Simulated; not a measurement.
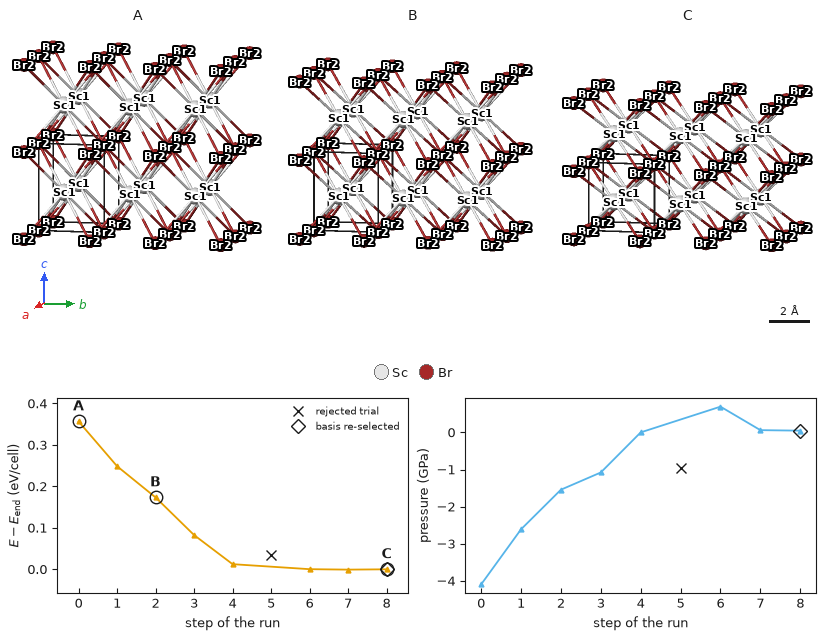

Frames of a relaxation of a crystal of ScBr (built on the CuAu (L1_0)_123 type) (coarse preliminary run), marked on the history of the run. The picture is a ball-and-stick view of the cell of the calculation, repeated 2 × 3 × 2 with one cell outlined, seen slightly off an axis.

Case: CuAu (L1_0) type (P4/mmm, No. 123).

All numbers below come from DFT PBE, scalar-relativistic, plane waves, PAW. (plane-wave cutoff 420 eV; k-point mesh 6 × 6 × 4; occupations gaussian; smearing width 0.1 eV; no spin polarisation; cell and atoms relaxed; force threshold 0.04 eV/Å; at most 70 steps)

> Describe the path.

The atoms keep their places relative to the cell (all moves are under 0.005 Å). Cell: a = b 3.394 → 3.414 Å (+0.6 %), c 4.449 → 3.477 Å (−21.8 %). Volume −20.9 %. Near-neighbour distances that change, for instance: Sc1–Br2 3.272 → 2.975 Å, Sc1–Sc1 3.394 → 3.414 Å. The space group stays P4/mmm (No. 123). Over 6 accepted moves (8 points after the start) the energy falls by 0.357 eV per cell of the calculation. All forces vanish by symmetry, so only the cell relaxes. Pressure: −4.10 GPa at the start and 0.05 GPa at the end. The line search rejected the trial step at point 5 of the run. At 1 point the geometry stayed and the basis and grid were re-selected for the new cell (energy shift of 0.8 meV per cell of the calculation at most each time). The run took 12 s on 1 thread of Arm Neoverse V2, with other jobs on the host, peak memory 0.31 GiB. From step 0 to 2: volume −13.2 %, energy −0.183 eV per cell of the calculation. From step 2 to 8: volume −8.9 %, energy −0.173 eV per cell of the calculation.

```
step  E − E(0), meV/atom  pressure, GPa  volume, Å³/atom                      note
   0                0.00          -4.10           25.621                          
   1              -53.99          -2.61           23.782                          
   2              -91.62          -1.54           22.240                          
   3             -137.02          -1.08           21.234                          
   4             -172.13           0.00           20.379                          
   5             -160.83          -0.97           20.674                  rejected
   6             -178.17           0.69           20.059                          
   7             -178.71           0.06           20.257                          
   8             -178.33           0.05           20.257  same geometry, new basis
```
